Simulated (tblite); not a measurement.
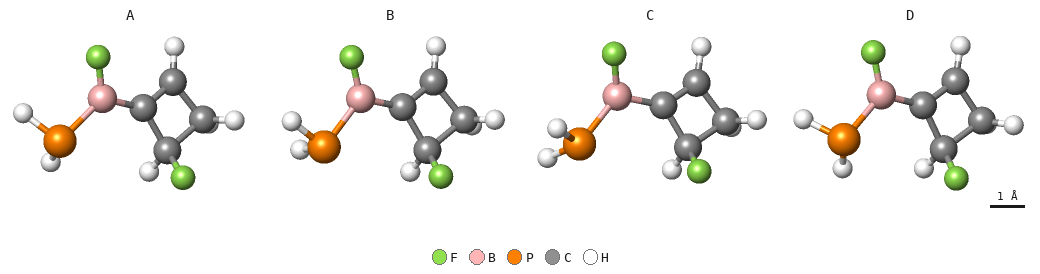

4 geometries from one relaxation of C₄H₆BF₂P, in shuffled order. A ball-and-stick model, seen at a tilt.

Method: tblite 0.8.0, GFN2-xTB geometry optimisation, gas phase. 

**Order the frames from highest to lowest energy.**

C, B, A, D. They are steps 0, 25, 46, 118, at +1.116 eV, +0.087 eV, +0.018 eV relative to the last. The energy falls by 1.116 eV in 118 geometry steps. The largest moves after the best rigid fit, 1.15 Å, are those of H atoms. Largest moves by element: H 1.15 Å, P 0.48 Å, B 0.35 Å, F 0.29 Å, C 0.15 Å. Among the contacts that change: B–F 1.446 → 1.329 Å, H–P 1.455 → 1.381 Å, C–C 1.507 → 1.548 Å, C–C 1.479 → 1.520 Å. Among the angles between lasting bonds that change: H–P–H 111.5° → 95.4°, B–P–H 111.2° → 98.0°, B–P–H 107.8° → 97.4°.

Run time: the GFN2-xTB geometry optimisation behind this (14 atoms in its input) took 0.6 s of wall time on one thread of Arm Neoverse V2, with a peak memory of 0.18 GiB. The host was shared with other jobs.
